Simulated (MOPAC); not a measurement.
## Run report: C$_{3}$HF$_{6}$O (charge −1), frequency calculation (part 1 of 3)

The run: frequency calculation of C$_{3}$HF$_{6}$O, charge −1, SMILES [O-]C(C(F)(F)F)C(F)(F)F. Method and program: PM6-DH+, closed shell, dispersion DH+ (MOPAC 23.2.5).

The geometry was optimised with PM6-DH+.

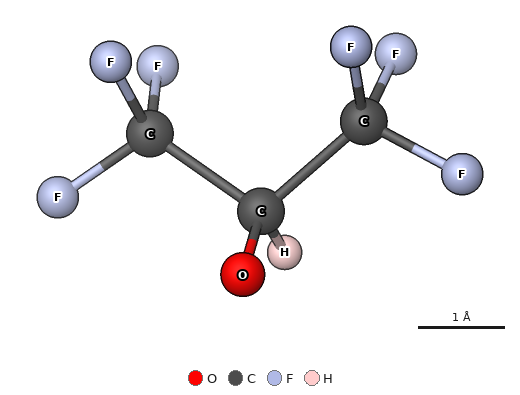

Figure 1. The structure as given in the input (ball-and-stick view, seen at a tilt). Bond lengths as drawn: C–C 1.63 Å, C–F 1.34 to 1.35 Å, C–H 1.12 Å and C–O 1.26 Å.

The input (calc.mop)
```
THERMO(200,600,200) CHARGE=-1 FORCE SINGLET PM6-DH+ AUX(PRECISION=9) THREADS=1
C3HF6O charge -1

O     -1.461209 1    -1.090853 1     0.344243 1
C     -0.441853 1    -0.619446 1    -0.227397 1
C     -0.661956 1     0.942832 1    -0.646773 1
F     -1.699984 1     1.103522 1    -1.492349 1
F      0.345585 1     1.536515 1    -1.330091 1
F     -0.923238 1     1.831619 1     0.322213 1
C      0.855519 1    -0.630087 1     0.763574 1
F      1.160279 1    -1.871283 1     1.193007 1
F      0.794490 1     0.075527 1     1.901883 1
F      2.031923 1    -0.226337 1     0.227139 1
H     -0.086171 1    -1.115995 1    -1.164000 1
```

Hardware: 1 thread of Intel Xeon (Granite Rapids), 128 GiB of memory available, shared host.

Launch command:
```bash
mopac calc.mop
```

Log
```
MOPAC v23.2.5
PM6-DH+ CALCULATION RESULTS

 *  PM6-DH+    - CORRECT DISPERSION AND HYDROGEN BOND TERMS USING PM6-DH+
 *  SINGLET    - SPIN STATE DEFINED AS A SINGLET
 *
 *
 *
 *                 CHARGE ON SYSTEM = -1
 *
 *
 *
 *  FORCE      - FORCE CALCULATION SPECIFIED
 *  THREADS=1  - MULTI-THREADING NOT USED
 *  AUX        - OUTPUT AUXILIARY INFORMATION
 *  THERMO     - THERMODYNAMIC QUANTITIES TO BE CALCULATED
THERMO(200,600,200) CHARGE=-1 FORCE SINGLET PM6-DH+ AUX(PRECISION=9) THREADS=1
 C3HF6O charge -1

   ATOM   CHEMICAL          X               Y               Z
  NUMBER   SYMBOL      (ANGSTROMS)     (ANGSTROMS)     (ANGSTROMS)

     1       O         -1.46120900  *  -1.09085300  *   0.34424300  *
     2       C         -0.44185300  *  -0.61944600  *  -0.22739700  *
     3       C         -0.66195600  *   0.94283200  *  -0.64677300  *
     4       F         -1.69998400  *   1.10352200  *  -1.49234900  *
     5       F          0.34558500  *   1.53651500  *  -1.33009100  *
     6       F         -0.92323800  *   1.83161900  *   0.32221300  *
     7       C          0.85551900  *  -0.63008700  *   0.76357400  *
     8       F          1.16027900  *  -1.87128300  *   1.19300700  *
     9       F          0.79449000  *   0.07552700  *   1.90188300  *
    10       F          2.03192300  *  -0.22633700  *   0.22713900  *
    11       H         -0.08617100  *  -1.11599500  *  -1.16400000  *

          CARTESIAN COORDINATES

    NO.       ATOM           X           Y           Z

     1         O         -1.4612     -1.0909      0.3442
     2         C         -0.4419     -0.6194     -0.2274
     3         C         -0.6620      0.9428     -0.6468
     4         F         -1.7000      1.1035     -1.4923
     5         F          0.3456      1.5365     -1.3301
     6         F         -0.9232      1.8316      0.3222
     7         C          0.8555     -0.6301      0.7636
     8         F          1.1603     -1.8713      1.1930
     9         F          0.7945      0.0755      1.9019
    10         F          2.0319     -0.2263      0.2271
    11         H         -0.0862     -1.1160     -1.1640

 "Third-Generation Hydrogen-Bonding Corrections for Semiempirical QM Methods and Force Fields"

           Empirical Formula: C3 H O F6  =    11 atoms

      MOLECULAR POINT GROUP   :   Cs

 SINGLET STATE CALCULATION

      RHF CALCULATION, NO. OF DOUBLY OCCUPIED LEVELS = 31

          HEAT OF FORMATION =    -408.010925 KCALS/MOLE

          CARTESIAN COORDINATE DERIVATIVES

   NUMBER  ATOM         X            Y            Z

     1       O     -0.018034    -0.016610     0.028919
     2       C      0.030392     0.021113    -0.037651
     3       C     -0.001507    -0.015008    -0.018896
     4       F      0.009405    -0.014431     0.005835
     5       F      0.019978     0.003742    -0.008055
     6       F     -0.008633     0.019749     0.015438
     7       C     -0.000063    -0.017081     0.020560
     8       F     -0.007704    -0.021165    -0.018414
     9       F     -0.018976     0.014036     0.026675
    10       F      0.004322     0.018035    -0.012154
    11       H     -0.009188     0.007607    -0.002264

 DIPOLE           X         Y         Z       TOTAL
 POINT-CHG.    -5.379    -2.389    -3.953     7.090
 HYBRID         0.467     0.476     0.787     1.032
 SUM           -4.912    -1.914    -3.165     6.149

          GRADIENT NORM =   0.09894

          MOLECULAR WEIGHT =  167.03

          ROTATIONAL CONSTANTS IN CM(-1)

          A =    0.07239671   B =    0.03258909   C =    0.02913696

           PRINCIPAL MOMENTS OF INERTIA IN UNITS OF 10**(-40)*GRAM-CM**2

          A =      386.6578   B =      858.9609   C =      960.7299

          ORIENTATION OF MOLECULE IN FORCE CALCULATION

    NO.       ATOM         X         Y         Z

     1          O      -1.7791   -0.4198   -0.6947
     2          C      -0.5189   -0.4198   -0.6947
     3          C       0.0777    1.0998   -0.6947
     4          F      -0.3183    1.8042   -1.7742
     5          F       1.4247    1.2239   -0.7626
     6          F      -0.2408    1.9090    0.3256
     7          C       0.0770   -1.1261    0.6512
     8          F      -0.3356   -2.4029    0.7836
     9          F      -0.2248   -0.5875    1.8412
    10          F       1.4229   -1.2618    0.7198
    11          H       0.0079   -0.9302   -1.5387

    FIRST DERIVATIVES WILL BE USED IN THE CALCULATION OF SECOND DERIVATIVES

          ESTIMATED TIME TO COMPLETE CALCULATION =        0.26 SECONDS

    FOR POINT-GROUP Cs   THERE ARE   2 UNIQUE SYMMETRY FUNCTIONS.

 STEP:   1 TIME =     0.00 SECS, INTEGRAL =      0.00 TIME LEFT: 172799.99
 STEP:   2 TIME =     0.00 SECS, INTEGRAL =      0.01 TIME LEFT: 172799.99
 STEP:   3 TIME =     0.00 SECS, INTEGRAL =      0.01 TIME LEFT: 172799.98
 STEP:   4 TIME =     0.00 SECS, INTEGRAL =      0.02 TIME LEFT: 172799.98
 STEP:   5 TIME =     0.00 SECS, INTEGRAL =      0.02 TIME LEFT: 172799.98
 STEP:   6 TIME =     0.00 SECS, INTEGRAL =      0.02 TIME LEFT: 172799.97
 STEP:   7 TIME =     0.00 SECS, INTEGRAL =      0.03 TIME LEFT: 172799.97
 STEP:   8 TIME =     0.00 SECS, INTEGRAL =      0.03 TIME LEFT: 172799.96
 STEP:   9 TIME =     0.00 SECS, INTEGRAL =      0.04 TIME LEFT: 172799.96
 STEP:  10 TIME =     0.00 SECS, INTEGRAL =      0.04 TIME LEFT: 172799.96
 STEP:  11 TIME =     0.00 SECS, INTEGRAL =      0.04 TIME LEFT: 172799.95
 STEP:  12 TIME =     0.00 SECS, INTEGRAL =      0.04 TIME LEFT: 172799.95
 STEP:  13 TIME =     0.00 SECS, INTEGRAL =      0.05 TIME LEFT: 172799.95
 STEP:  14 TIME =     0.00 SECS, INTEGRAL =      0.05 TIME LEFT: 172799.95
 STEP:  15 TIME =     0.00 SECS, INTEGRAL =      0.05 TIME LEFT: 172799.94
 STEP:  16 TIME =     0.00 SECS, INTEGRAL =      0.06 TIME LEFT: 172799.94
 STEP:  17 TIME =     0.00 SECS, INTEGRAL =      0.06 TIME LEFT: 172799.93
 STEP:  18 TIME =     0.00 SECS, INTEGRAL =      0.07 TIME LEFT: 172799.93
 STEP:  19                       INTEGRAL =      0.07 TIME LEFT: 172799.93
 STEP:  20                       INTEGRAL =      0.07 TIME LEFT: 172799.93
 STEP:  21                       INTEGRAL =      0.07 TIME LEFT: 172799.93
 STEP:  22                       INTEGRAL =      0.07 TIME LEFT: 172799.93
 STEP:  23                       INTEGRAL =      0.07 TIME LEFT: 172799.93
 STEP:  24                       INTEGRAL =      0.07 TIME LEFT: 172799.93
 STEP:  25                       INTEGRAL =      0.07 TIME LEFT: 172799.93
 STEP:  26                       INTEGRAL =      0.07 TIME LEFT: 172799.93
 STEP:  27                       INTEGRAL =      0.07 TIME LEFT: 172799.93
 STEP:  28                       INTEGRAL =      0.07 TIME LEFT: 172799.93
 STEP:  29                       INTEGRAL =      0.07 TIME LEFT: 172799.93
 STEP:  30                       INTEGRAL =      0.07 TIME LEFT: 172799.93
 STEP:  31 TIME =     0.00 SECS, INTEGRAL =      0.07 TIME LEFT: 172799.93
 STEP:  32 TIME =     0.00 SECS, INTEGRAL =      0.07 TIME LEFT: 172799.92
 STEP:  33 TIME =     0.00 SECS, INTEGRAL =      0.08 TIME LEFT: 172799.92

(To convert to Hartree/Bohr^2, multiply by (10^(-21) x N x a0^2)/(4.184 x 627.51) =  0.0642)

           FORCE MATRIX IN MILLIDYNES/ANGSTROM

                  O  1       C  2       C  3       F  4       F  5       F  6
 ------------------------------------------------------------------------------
     O    1  10.635821
     C    2   8.269576  11.969309
     C    3   1.208373   1.289833  13.460878
     F    4   0.120483   0.508867   5.459048   7.602003
     F    5   0.196871   0.431425   5.179977   1.645973   7.391291
     F    6   0.110074   0.477307   5.712455   1.607374   1.588513   7.809477
     C    7   1.209322   1.288293   0.599656   0.068590   0.094308   0.080287
     F    8   0.121445   0.511055   0.068848   0.042986   0.019469   0.015805
     F    9   0.109592   0.475837   0.080438   0.016004   0.026748   0.071401
     F   10   0.197357   0.430627   0.094132   0.019630   0.089078   0.026442
     H   11   0.948135   2.923930   0.605046   0.036676   0.042616   0.087686

                  C  7       F  8       F  9       F 10       H 11
 ------------------------------------------------------------------
     C    7  13.460878
     F    8   5.459048   7.602003
     F    9   5.712455   1.607374   7.809477
     F   10   5.179977   1.645973   1.588513   7.391291
     H   11   0.605438   0.036524   0.087618   0.042824   4.001158

          HEAT OF FORMATION =    -408.010925 KCALS/MOLE

          ZERO POINT ENERGY      29.362 KCAL/MOL

         NOTE: SYSTEM IS NOT A GROUND STATE, THEREFORE ZERO POINT
         ENERGY IS NOT MEANINGFULL. ZERO POINT ENERGY PRINTED
         DOES NOT INCLUDE THE  1 IMAGINARY FREQUENCIES

           NORMAL COORDINATE ANALYSIS (Total motion = 1 Angstrom)

   Root No.       1         2         3         4         5         6         7         8

                 1 A"      1 A'      2 A'      3 A'      2 A"      3 A"      4 A'      4 A"

                  -9.0      52.4     127.2     202.8     206.1     233.1     263.9     305.2

           1   -0.0000   -0.0685    0.0586   -0.0071    0.0002    0.0001   -0.0072    0.0001
           2   -0.0172    0.0820    0.0286   -0.0921    0.1577   -0.0063    0.0041    0.2074
           3    0.0104    0.1357    0.0474   -0.1518   -0.0956    0.0034    0.0065   -0.1254
           4   -0.0000   -0.0682    0.0603   -0.0134    0.0001    0.0001   -0.0198    0.0000
           5    0.0029    0.0226    0.0276    0.0145   -0.0039   -0.0111   -0.0102    0.0556
           6   -0.0017    0.0374    0.0456    0.0242    0.0023    0.0066   -0.0169   -0.0336
           7   -0.0232   -0.0007    0.0157   -0.0387    0.0583    0.0075   -0.0191   -0.0510
           8    0.0119   -0.0039    0.0422    0.0361   -0.0332    0.0196    0.0611   -0.0007
           9    0.0157   -0.0076   -0.0092    0.0370    0.0047    0.0898   -0.0766    0.0114
          10    0.0844    0.0866   -0.0596    0.0011   -0.0201   -0.0495    0.0726   -0.0700
          11   -0.0286   -0.0414   -0.0519    0.0036   -0.0964   -0.1003    0.2205   -0.0085
          12   -0.0521   -0.0662   -0.0456    0.0004   -0.0043    0.0346   -0.0260    0.0155
          13   -0.0190    0.0060    0.0059   -0.0281    0.0443    0.0073   -0.0153   -0.0539
          14    0.0402   -0.0472    0.1220   -0.0842    0.1113    0.0257    0.0368   -0.1400
          15    0.1655    0.0647   -0.0562    0.0137   -0.0054    0.0491   -0.0648    0.0129
          16   -0.1596   -0.0379   -0.0019    0.0550   -0.0129    0.0753   -0.0353   -0.0555
          17    0.0353    0.0513    0.0911    0.1524   -0.0758    0.1579    0.0267    0.0217
          18   -0.0464   -0.0641   -0.0539   -0.0212    0.0144    0.0091   -0.0529   -0.0102
          19    0.0232   -0.0006    0.0158   -0.0385   -0.0583   -0.0075   -0.0194    0.0510
          20   -0.0084   -0.0049   -0.0279    0.0162   -0.0195   -0.0704   -0.0961   -0.0104
          21   -0.0178   -0.0069    0.0329    0.0494    0.0272   -0.0591    0.0187   -0.0046
          22   -0.0844    0.0868   -0.0593    0.0016    0.0202    0.0497    0.0720    0.0700
          23    0.0329   -0.0394   -0.0164   -0.0012   -0.0410   -0.0773   -0.1254   -0.0177
          24    0.0496   -0.0672   -0.0676    0.0039    0.0873    0.0727    0.1835    0.0003
          25    0.1596   -0.0379   -0.0018    0.0552    0.0126   -0.0756   -0.0356    0.0555
          26    0.0574   -0.0805   -0.0904   -0.0893   -0.0480    0.0653   -0.0590    0.0191
          27   -0.0096    0.0157    0.0555    0.1252    0.0604   -0.1441   -0.0009   -0.0144
          28    0.0190    0.0062    0.0060   -0.0278   -0.0443   -0.0073   -0.0156    0.0538
          29   -0.1279    0.0793   -0.1064    0.0517    0.0567   -0.0313   -0.0746   -0.0764
          30   -0.1125   -0.0116    0.0816   -0.0681   -0.0958   -0.0451    0.0027    0.1180
          31   -0.0000   -0.1546    0.0641    0.1177    0.0002    0.0003    0.0024    0.0000
          32    0.0229   -0.0010    0.0280    0.0455   -0.0714    0.0850    0.0019   -0.0186
          33   -0.0138   -0.0017    0.0460    0.0758    0.0432   -0.0514    0.0034    0.0112

   Root No.       9        10        11        12        13        14        15        16

                 5 A'      6 A'      5 A"      6 A"      7 A'      7 A"      8 A'      9 A'

                 411.2     478.4     486.2     497.4     531.5     608.3     673.9     765.6

           1    0.1458   -0.0060   -0.0000    0.0000   -0.0751    0.0002   -0.0563   -0.0022
           2    0.0407    0.0112    0.0015    0.0067   -0.0179   -0.0552   -0.0309   -0.0140
           3    0.0675    0.0186   -0.0008   -0.0041   -0.0297    0.0329   -0.0514   -0.0232
           4    0.1502   -0.0124   -0.0001    0.0001   -0.0762    0.0002   -0.0420    0.0450
           5    0.0178   -0.0497   -0.0604    0.0506   -0.0200    0.1360    0.0943    0.1054
           6    0.0297   -0.0822    0.0366   -0.0306   -0.0332   -0.0824    0.1559    0.1745
           7    0.0114    0.0203    0.0519   -0.0533    0.0647    0.0589    0.0440   -0.0328
           8    0.0054   -0.0265   -0.0318    0.0409   -0.0425    0.0670    0.0630   -0.0867
           9    0.0025   -0.0644    0.0765    0.0593    0.0419    0.0012   -0.0311   -0.0090
          10   -0.0491   -0.0897    0.0500    0.0843    0.0060   -0.0433   -0.0477    0.0290
          11    0.0198    0.0421    0.0055   -0.0528   -0.0096   -0.0261    0.0142    0.0006
          12    0.0368    0.0160    0.1043   -0.0528    0.0987   -0.0171   -0.0440    0.0551
          13    0.0089    0.0259    0.0487   -0.0631    0.0708    0.0776    0.0766   -0.0559
          14   -0.1073    0.0081   -0.0061    0.0004    0.0113   -0.0345   -0.0208    0.0243
          15   -0.0130    0.1056   -0.1070   -0.0712   -0.0437   -0.0029    0.0132    0.0069
          16   -0.0794    0.0589   -0.1070   -0.0123   -0.0593   -0.0407   -0.0198    0.0334
          17    0.0088    0.0036    0.0533    0.0060    0.0321   -0.0138   -0.0335   -0.0387
          18   -0.0326   -0.0750   -0.0346    0.1019   -0.0524    0.0226    0.0068   -0.0806
          19    0.0113    0.0204   -0.0520    0.0533    0.0648   -0.0588    0.0438   -0.0326
          20   -0.0003   -0.0447   -0.0825   -0.0335    0.0568    0.0301   -0.0568    0.0323
          21    0.0061   -0.0534   -0.0074   -0.0638   -0.0183   -0.0599    0.0414   -0.0811
          22   -0.0492   -0.0896   -0.0500   -0.0843    0.0061    0.0436   -0.0480    0.0292
          23    0.0236   -0.0054   -0.0898    0.0223    0.0918    0.0029   -0.0455    0.0484
          24    0.0349    0.0446   -0.0533    0.0712    0.0371    0.0309   -0.0078    0.0258
          25   -0.0794    0.0589    0.1072    0.0122   -0.0593    0.0401   -0.0200    0.0335
          26   -0.0326   -0.0682    0.0553   -0.0875   -0.0614   -0.0265    0.0217   -0.0537
          27   -0.0073   -0.0317   -0.0310   -0.0527    0.0041    0.0016   -0.0265   -0.0718
          28    0.0089    0.0260   -0.0486    0.0631    0.0709   -0.0776    0.0764   -0.0558
          29    0.0384    0.0898    0.0918    0.0633   -0.0440   -0.0131    0.0212   -0.0051
          30   -0.1008    0.0562    0.0550    0.0329   -0.0104    0.0324   -0.0121    0.0245
          31    0.1346   -0.0617   -0.0001    0.0001   -0.1070    0.0005    0.0180    0.0243
          32    0.0103   -0.0567   -0.0139    0.1134   -0.0259    0.1923    0.0990    0.0713
          33    0.0174   -0.0939    0.0084   -0.0685   -0.0430   -0.1163    0.1638    0.1178

   Root No.      17        18        19        20        21        22        23        24

                 8 A"      9 A"     10 A'     10 A"     11 A"     11 A'     12 A'     12 A"

                 787.2    1113.0    1190.7    1202.6    1212.9    1215.7    1253.9    1294.5
```

Cost: the MOPAC run behind this (11 atoms in its input) took 0.12 s (wall time) on one thread of Intel Xeon 6975P-C (Granite Rapids). The machine was shared, so the time is rough.
